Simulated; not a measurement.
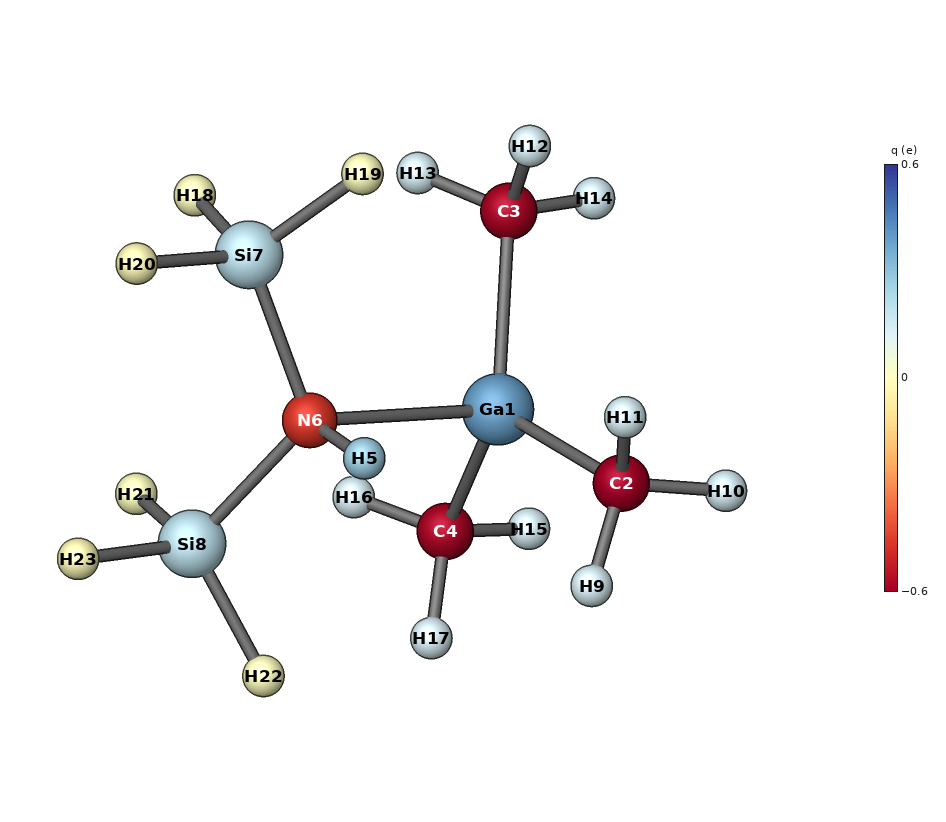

Atoms are coloured by their Mulliken charges. The computed geometry is a stationary point of PBE0-D4/def2-TZVP, a saddle point of order 1. Level of theory: RKS PBE0-D4/def2-TZVP.

List the Mulliken charges.

| atom | value (e) |
| --- | --- |
| Ga1 | 0.38 |
| C2 | −0.59 |
| C3 | −0.58 |
| C4 | −0.58 |
| H5 | 0.26 |
| N6 | −0.46 |
| Si7 | 0.19 |
| Si8 | 0.19 |
| H9 | 0.13 |
| H10 | 0.14 |
| H11 | 0.13 |
| H12 | 0.13 |
| H13 | 0.13 |
| H14 | 0.14 |
| H15 | 0.14 |
| H16 | 0.13 |
| H17 | 0.13 |
| H18 | 0.00 |
| H19 | 0.00 |
| H20 | −0.01 |
| H21 | 0.00 |
| H22 | 0.00 |
| H23 | −0.01 |

Mulliken values depend strongly on the basis set and can even reverse the polarity of a bond.

Timing: the PBE0-D4/def2-TZVP vibrational analysis behind this (23 atoms in its input) took 3.8 min on one NVIDIA H100 GPU, with 4 threads of AMD EPYC 7R13. The host and GPU were shared, so the time is rough. The program was a development build.
